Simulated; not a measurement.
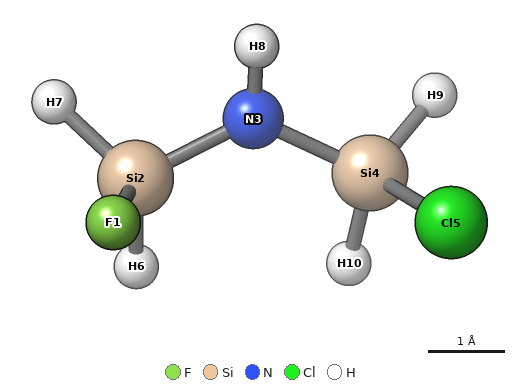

This is the input geometry for a relaxation of Si2NH5ClF. Style: ball-and-stick. Shown face on.

The start comes from PBE-D4/def2-SVP.

These are results of RKS PBE0-D4/def2-TZVP, not measurements.

Input file:
```yaml
crystal:
  periodic: [false, false, false]
  atoms:
    - {symbol: F, position_ang: [-0.961178, -2.322850, 0.682536]}
    - {symbol: Si, position_ang: [-1.184632, -1.017807, -0.285071]}
    - {symbol: N, position_ang: [-0.395849, 0.411666, 0.320233]}
    - {symbol: Si, position_ang: [1.231822, 0.957054, 0.003909]}
    - {symbol: Cl, position_ang: [2.614878, 0.255228, 1.401157]}
    - {symbol: H, position_ang: [-0.580233, -1.333647, -1.616286]}
    - {symbol: H, position_ang: [-2.661396, -0.771849, -0.326716]}
    - {symbol: H, position_ang: [-0.878721, 0.891113, 1.088452]}
    - {symbol: H, position_ang: [1.271924, 2.452984, 0.073026]}
    - {symbol: H, position_ang: [1.626487, 0.427008, -1.338141]}
basis:
  gaussian: {orbitals: def2-TZVP}
hamiltonian: {xc: pbe0, dispersion: d4}
relax: {f_tol: 0.005, max_steps: 150}
```

**Predict the outcome.**

After 10 geometry steps the energy has fallen by 7.66 kJ/mol. The largest force component goes from 1 to 0.0021 eV/Å. The largest move after the best rigid fit is that of Cl5, 0.059 Å. By element the largest moves are Cl 0.059 Å, F 0.058 Å, H 0.058 Å, N 0.042 Å, Si 0.027 Å. Some distances before and after: F1–Si2 1.640 → 1.598 Å, Si4–Cl5 2.088 → 2.058 Å, N3–Si4 1.746 → 1.716 Å, Si2–N3 1.741 → 1.713 Å. The run took about 2 core-minutes on a shared host.

The structure at the end:

```xyz
10

F    -0.9689   -2.2892    0.6359
Si   -1.1713   -0.9985   -0.2845
N    -0.3765    0.3829    0.3446
Si    1.2113    0.9392    0.0048
Cl    2.5923    0.3095    1.3942
H    -0.5798   -1.3024   -1.6039
H    -2.6285   -0.7481   -0.3256
H    -0.8501    0.8548    1.1041
H     1.2437    2.4172    0.0379
H     1.6108    0.3836   -1.3044
```

The end point in the same view:

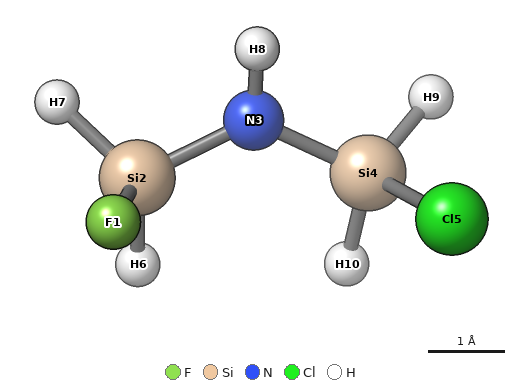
